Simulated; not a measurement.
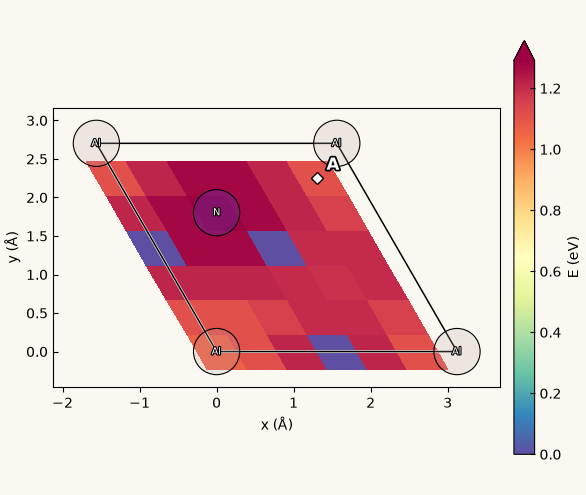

N on a two-dimensional sheet of AlN of the honeycomb type (8 atoms of substrate and one adsorbate in a 2 × 2 cell). N is moved over the surface cell; relaxed at each place: the height of the adsorbate's atoms; substrate rigid; the origin of the map has the adsorbate above Al1. Places are given modulo a cell vector. The map is drawn in real space over the plane of the surface. The grid has 6 × 6 points; 10 points were computed and 26 follow by symmetry. Places are given in fractions of the 1 × 1 surface cell. Energies: eV, counted from the lowest grid point. Energies and slopes of some neighbouring points disagree (a jump in structure or state, or too coarse a mesh). The relaxed height changes by up to 1.3 Å between neighbouring points. The magnetic moment jumps between some neighbouring points. All numbers below come from DFT PBE+D3(BJ), scalar-relativistic, plane waves, PAW. Settings: cutoff 420 eV, k-mesh 6×6×1, gaussian smearing 0.05 eV, spin-polarised.

In the figure: one coloured cell a grid point, labelled circles for the atoms of the top layer, the outline of one cell of the plane, one colour for all values above the top of the scale, the point A.

Which way does the force act at A, and how strong is it?

A, at (5/6, 5/6) of the cell vectors, is not a stationary point. The computed force is 0.2 eV/Å in the plane, pointing up and right in the picture (components 0.15 and 0.13 eV/Å).

PAW datasets: the set soft_1.

Time and hardware: a run of the calculation behind this (9 atoms in its input) took 28 min of wall time on one thread of Arm Neoverse V2. Launch command: `dft run input.yaml --threads 1 --pin off --max-ram 3072MiB --backend cpu --events-out ev --progress --plain --runs-dir out`. The host was shared, so the time is rough. The program was a development build.
